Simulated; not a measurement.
# Single-point calculation, with input and output: CmSi2 (part 1 of 2)

CmSi2 (I4₁/amd, 6 atoms in the cell), computed with DFT, PBE, plane waves, PAW, Ueff = 4 eV on Cm f, spin-polarised.

The structure was built on a prototype by a generator; it need not be a known phase. Figures and captions count atoms from 1; the log counts them from 0 in places.

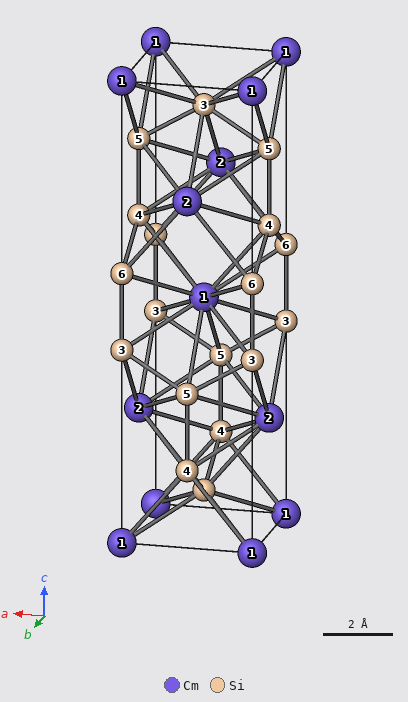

**Figure 1.** The structure as given in the input (ball-and-stick view of the cell 2 times as large as that of the calculation, set on its symmetry axes, seen at an oblique angle; atoms are numbered from 1 in the order of the input). Near neighbours in the crystal (not all of them lie inside the picture): Cm has 12 Si at 3.00 to 3.06 Å; Si has 6 Cm at 3.00 to 3.06 Å and 3 Si at 2.29 to 2.33 Å.

Results in brief

```tsv
quantity	value
outcome	converged
space group (tolerance 0.01 Å)	I4₁/amd (141)
electrons treated	52
free energy	−34933.6250 eV
Fermi energy	14.721 eV
net moment of the cell	0.00 μB
integrated absolute moment	14.55 μB
pressure	11.14 GPa
largest force (length of the vector)	0.005 eV/Å
hardware	8 threads of Arm Neoverse V1, 24 GiB of memory available, shared host
wall time	14 s (CPU time 1.7 min)
peak memory	0.89 GiB
```

Settings chosen away from the usual ones: accuracy = "medium". The electronic state found may not be the lowest one. DFT+U on an f shell has many self-consistent states, and spin–orbit coupling is left out here. The cell is under a pressure of 11.1 GPa at this level, so it is not at its equilibrium volume.

The input
```yaml
crystal:
  lattice:
    - [-1.956531269247, 1.956531269247, 7.036219231468]
    - [1.956531269247, -1.956531269247, 7.036219231468]
    - [1.956531269247, 1.956531269247, -7.036219231468]
  atoms:
    - { symbol: Cm, position: [2.626557853915e-20, 2.626557853915e-20, 5.48524548993e-34], spin: 7.0 }
    - { symbol: Cm, position: [0.75, 0.25, 0.5], spin: -7.0 }
    - { symbol: Si, position: [0.4171458764601, 0.4171458764601, -2.533755610815e-33] }
    - { symbol: Si, position: [0.1671448483732, 0.6671448483732, 0.5] }
    - { symbol: Si, position: [0.3328551516268, 0.8328551516268, 0.5] }
    - { symbol: Si, position: [0.5828541235399, 0.5828541235399, -1.720328002215e-33] }
basis:
  ecutwfc: 420
  ecutrho_ratio: 4
kpoints:
  mp_grid: { grid: [8, 8, 8] }
hamiltonian:
  xc: pbe
  hubbard: { sites: [{ species: Cm, l: f, u_eff: 4.0 }] }
scf:
  occupations: { method: gaussian, width: 0.05 }
output:
  forces: true
  stress: true
  write_density: true
  write_potential: true
  elf: true
  volumetric_format: npy
magnetization:
  spin_polarized: true
accuracy: medium
```

Run as:
```bash
dft run input.yaml --threads 8 --pin off --max-ram 12288MiB --backend cpu --events-out ev --progress --plain --runs-dir out
```

What the program printed
```
basis.fft_grid_basis auto: the FFT boxes are laid along the combinations [[1, -1, 0], [0, 1, 0], [1, 0, 1]] of the cell's own vectors, 5.534, 7.561 and 3.913 Å long. The dense box has 40×54×27 points. Along the cell's own vectors, as sized, it would have 54×54×54, 2.70 times as many. Of the 8 symmetry operations that the crystal satisfies within crystal.symmetry.tolerance (time reversal apart; of a slab, those that keep its plane) the dense box along the cell's own vectors carries 8, and the one as laid loses 7 of those. basis.fft_grid_basis: typed keeps the cell's own vectors: state it where this run's energies or levels are differenced outside the engine with another run's, or held beside a run that keeps those vectors. Those combinations have planes normal to reciprocal vector 3, as the cell's own vectors have. Each planar average written beside output.write_density, output.write_potential has a row for each plane of the box: 27. The volumetric files lie along those combinations, not along the cell's own vectors: a cube or XSF file states them, and fields.json those of NumPy files.
Cm: projections on atomic orbitals take those of the free atom [Xe 4f14 5d10] 5f7 6s2 6p6 6d1 7s2, of charge +0.00 (hamiltonian.pseudopotentials.projection_atoms); the dataset's partial waves leave at most 1.5e-4 of an orbital's norm unspanned inside its sphere
Si: projections on atomic orbitals take those of the free atom [Ne] 3s2 3p2, of charge +0.00 (hamiltonian.pseudopotentials.projection_atoms); the dataset's partial waves leave at most 6.1e-8 of an orbital's norm unspanned inside its sphere
Engine: dft, aarch64-unknown-linux-gnu
Pseudopotentials: kind: paw
Pseudopotential: Cm, paw, valence charge 18, recommended cutoff 420 eV (normal), Cm.paw
Pseudopotential: Si, paw, valence charge 4, recommended cutoff 420 eV (normal), Si.paw
Functional definition: PBE
  parameter kappa = 0.804
  parameter beta = 0.06672455060314922
  exchange = pbe_x(kappa = kappa, mu = beta*pi^2/3)
  correlation = pbe_c(beta = beta)
Crystal: 6 atoms, lattice volume = 107.739 Å³
Basis set: ecut = 420 eV, 2123 PW (Γ), FFT grids on a1−a2, a2, a1+a3, exchange–correlation on 80×108×54 points (8 copies of the dense FFT grid, shifted against one another)
Bands: 40, of which v1, the nominal top of the filled ones, is band 26 counted from 1 (25 counted from 0)
Symmetry: 8 space group operations
Space group: I-4m2 (ITA 119), of the structure as read, at distance tolerance 4.8e-5 Å
Magnetic group: BNS 141.558 (UNI 1218), of the structure as read, at distance tolerance 4.8e-5 Å
k-points: 59 of 512 (time reversal used)
Non-local potential: Cm, projectors of the file, l = 0: 3, l = 1: 2, l = 2: 2, l = 3: 3
Non-local potential: Si, projectors of the file, l = 0: 2, l = 1: 2, l = 2: 2
PAW form: soft (Blöchl's): semilocal exchange-correlation on the pseudo side does not see the compensation charge
PAW one-centre angular grid: Cm, 590 points (default); XC on 64 Gauss nodes
PAW one-centre angular grid: Si, 110 points (default); XC on 64 Gauss nodes
Initial density: superposition of atomic densities (chi_scale 0.1, normalization cell, long waves kept (reshape's long-wave potential 0.00 eV rms))
Starting moments: Σ|m| = 14 μB on 2 of 6 sites
Starting magnetic order: antiferromagnet; an inversion exchanges its spin sublattices: spin-degenerate at every k-point
Initial wavefunctions: pseudopotential atomic-orbital guess
Functional: x = pbe(κ = 0.804, μ = 0.2195149727645171), c = pbe(β = 0.06672455060314922)
iter 1 solved again at ethr=3.05e-3 eV; its pass at ethr=3.10e-3 eV (dr2=1.59e0 eV) is discarded
SCF iter   1: F=—  HF=-34933.918385 eV  |F-HF|=—  |Δ(HF+E_count)|=         —  Δρ=1.93e-2 (↑1.93e-2 ↓1.93e-2)  dr2=1.61e0  dr2_m=1.18e-2  M=-0.000 μB ∫|m|=14.307 μB  β_m=0.30  ethr=3.05e-3  ⟨swp⟩=1.4  Hψ=26915  notcnv=0
Mixer restart at iter 1: flushing history
preconditioner: auto → Kerker (q_TF=auto, 2.416 Å⁻¹)  [metal: Δε(μ)=0.016 eV  Ē_g=11.505 eV  σ=0.050 eV  W_gap=0.18  n_scr=24 (ndim 8)  ℏωp=24.8 eV  f_vac=0.000  D(μ)=4.04/eV (n_scr^D=32)]
spin=Collinear: Kerker preconditioning applied to the charge; magnetization (m = ρ↑ − ρ↓) channel mixes plain (no charge-response kernel on spin).
SCF iter   2: F=—  HF=-34933.812044 eV  |F-HF|=—  |Δ(HF+E_count)|=   1.06e-1  Δρ=1.40e-2 (↑1.40e-2 ↓1.40e-2)  dr2=8.33e-1  dr2_m=1.11e-2  M=-0.000 μB ∫|m|=14.367 μB  β_m=0.65  ethr=3.05e-3  ⟨swp⟩=2.1  Hψ=6348  notcnv=0
SCF iter   3: F=—  HF=-34933.624518 eV  |F-HF|=—  |Δ(HF+E_count)|=   1.88e-1  Δρ=2.30e-3 (↑2.30e-3 ↓2.30e-3)  dr2=2.70e-2  dr2_m=5.11e-4  M=0.000 μB ∫|m|=14.518 μB  β_m=0.69  ethr=1.60e-3  ⟨swp⟩=3.1  Hψ=8734  notcnv=0  defer=902
SCF iter   4: F=—  HF=-34933.620994 eV  |F-HF|=—  |Δ(HF+E_count)|=   3.52e-3  Δρ=1.05e-3 (↑1.05e-3 ↓1.05e-3)  dr2=2.84e-3  dr2_m=1.14e-4  M=-0.000 μB ∫|m|=14.550 μB  β_m=0.84  ethr=5.18e-5  ⟨swp⟩=2.3  Hψ=8271  notcnv=0  defer=902
SCF iter   5: F=—  HF=-34933.624959 eV  |F-HF|=—  |Δ(HF+E_count)|=   3.97e-3  Δρ=2.22e-4 (↑2.21e-4 ↓2.22e-4)  dr2=1.51e-4  dr2_m=1.44e-5  M=-0.000 μB ∫|m|=14.551 μB  β_m=0.92  ethr=5.46e-6  ⟨swp⟩=2.0  Hψ=8076  notcnv=0  defer=902
SCF iter   6: F=—  HF=-34933.625030 eV  |F-HF|=—  |Δ(HF+E_count)|=   7.17e-5  Δρ=6.18e-5 (↑6.18e-5 ↓5.95e-5)  dr2=9.21e-6  dr2_m=1.67e-6  M=-0.000 μB ∫|m|=14.551 μB  β_m=0.96  ethr=2.91e-7  ⟨swp⟩=2.0  Hψ=7792  notcnv=0  defer=902
SCF iter   7: F=—  HF=-34933.625032 eV  |F-HF|=—  |Δ(HF+E_count)|=   1.54e-6  Δρ=1.17e-5 (↑1.03e-5 ↓1.17e-5)  dr2=6.02e-7  dr2_m=1.85e-8  M=-0.000 μB ∫|m|=14.552 μB  β_m=0.98  ethr=1.77e-8  ⟨swp⟩=2.4  Hψ=6896  notcnv=0  defer=902
SCF iter   8: F=-34933.625032 eV  HF=-34933.625032 eV  |F-HF|=4.67e-8  |Δ(HF+E_count)|=   5.07e-8  Δρ=3.70e-6 (↑3.70e-6 ↓3.61e-6)  dr2=5.41e-8  dr2_m=3.06e-9  M=-0.000 μB ∫|m|=14.552 μB  ethr=1.92e-10  ⟨swp⟩=12.9  Hψ=35476  notcnv=0
SCF 1 converged in 8 iterations: F = -34933.625032 eV  dr2 = 5.41e-8
  greatest PAW one-centre occupation: 0.994 electrons in one spin orbital (limit 2), on the Cm atom at site 1 (counted from 0), in its partial waves of l = 0
```

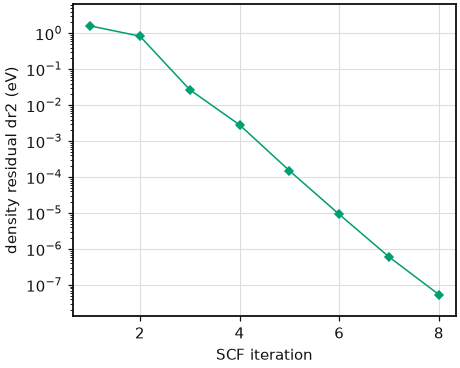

**Figure 2.** Convergence of the self-consistent field: density residual dr2 against the SCF iteration. The residual falls at every step.

```
SCF converged after 8 iterations
Magnetization: -0.0000 μB (26.0000 up, 26.0000 down)
Absolute magnetization: 14.5535 μB (∫|ρ↑−ρ↓|, with the PAW one-centre terms)
Spin contamination: 7.1106 ħ² per cell (⟨S²⟩ above its minimum at these occupations)
Per-site moments (μB) at R_I (Å): [(6.830274890070161, 1.2385645414131037), (-6.830291653658406, 1.2385668588836365), (-0.020476354812727877, 0.943807590219331), (0.020475807464146664, 0.9438075902193312), (0.020475807464145984, 0.943807590219331), (-0.02047635481272893, 0.9438075902193312)]
Free energy (F): -34933.625032 eV
Harris-Foulkes:  -34933.625032 eV  (|F-HF|=4.67e-8)
Internal energy: -34933.620267 eV  (E = F + TS)
E sigma→0 (E₀):  -34933.622649 eV
Entropy (-TS):   -0.004765 eV (-0.794 meV/atom)
Fermi energy:    14.720507 eV
--- Per-component energies (eV) ---
  E_band       = 130.879923
  E_kinetic    = 897.811499
  E_local      = -3832.996544  (includes V_loc(G=0)·N_el)
  E_nonlocal   = 1654.041380
  E_hartree    = 1489.568066
  E_xc         = -585.217355
  E_vxc        = -587.984008  (∫ρ·V_xc dr)
  E_hubbard    = 0.659205  (on-site DFT+U / exact-exchange correction)
  E_vhub       = -26.985523  (the Hubbard potential's part of the band-sum identity)
  E_paw        = -29854.892142  (= ΣΔE_a)
  E_vpaw       = -952.143138  (= ΣTr[D̂ρ^β])
  E_aug_tail   = 0.000026  (compensation charges beyond the density's cutoff)
  E_ewald      = -4702.594401
  E_smearing   = -0.004765  (= −TS)
  E_closure    = -0.000000  (closes the sum)
  Σ components = -34933.625032   (vs F -34933.625032, Δ=0.00e0)
--- Forces (eV/Å), atoms counted from 1 ---
  atom   1  Cm     0.00000000    -0.00000000    -0.00000000
  atom   2  Cm    -0.00000000     0.00000000     0.00000000
  atom   3  Si     0.00000000     0.00000000    -0.00477397
  atom   4  Si     0.00000000     0.00000000    -0.00451229
  atom   5  Si     0.00000000     0.00000000     0.00451229
  atom   6  Si    -0.00000000    -0.00000000     0.00477397
  max |Σ_I F_I| component: 8.67e-18 eV/Å
--- Stress (GPa, compression-positive) ---
       11.124449       0.000000       0.000000
        0.000000      11.124449       0.000000
        0.000000       0.000000      11.169692
  P = ⅓ Tr σ = 11.1395 GPa (111.395 kbar)
--- Band table (eV; the first three rows and the last of 118) ---
  k-point 0 ↑: bands = ["-37.2965", "-33.5041", "-7.3817", "-7.1905", "-7.1905", "-4.6758", "-4.4603", "-4.4603", "2.0179", "4.9445", "5.4518", "9.2801", "9.2801", "9.2851", "9.3732", "9.4593", "9.4593", "9.4929", "10.9270", "11.1988", "11.1988", "12.0556", "12.4480", "12.4480", "13.4006", "13.9909", "14.3423", "15.6957", "15.9288", "15.9288", "16.5159", "17.0601", "17.2773", "17.2773", "17.5816", "17.5816", "17.6764", "17.8057", "18.2501", "18.3765"]
  k-point 1 ↑: bands = ["-37.2949", "-33.5020", "-7.3639", "-7.2457", "-7.2314", "-4.6568", "-4.5473", "-4.5143", "2.4225", "4.9641", "5.7815", "9.0631", "9.2711", "9.3372", "9.3768", "9.4151", "9.4318", "9.4732", "10.2351", "10.3369", "11.0198", "11.5520", "12.2578", "13.3849", "13.9263", "14.2709", "14.2875", "14.8115", "15.7151", "16.1094", "16.6850", "16.8270", "17.3834", "17.4341", "17.5232", "17.6350", "17.7912", "17.8734", "18.0635", "18.2776"]
```
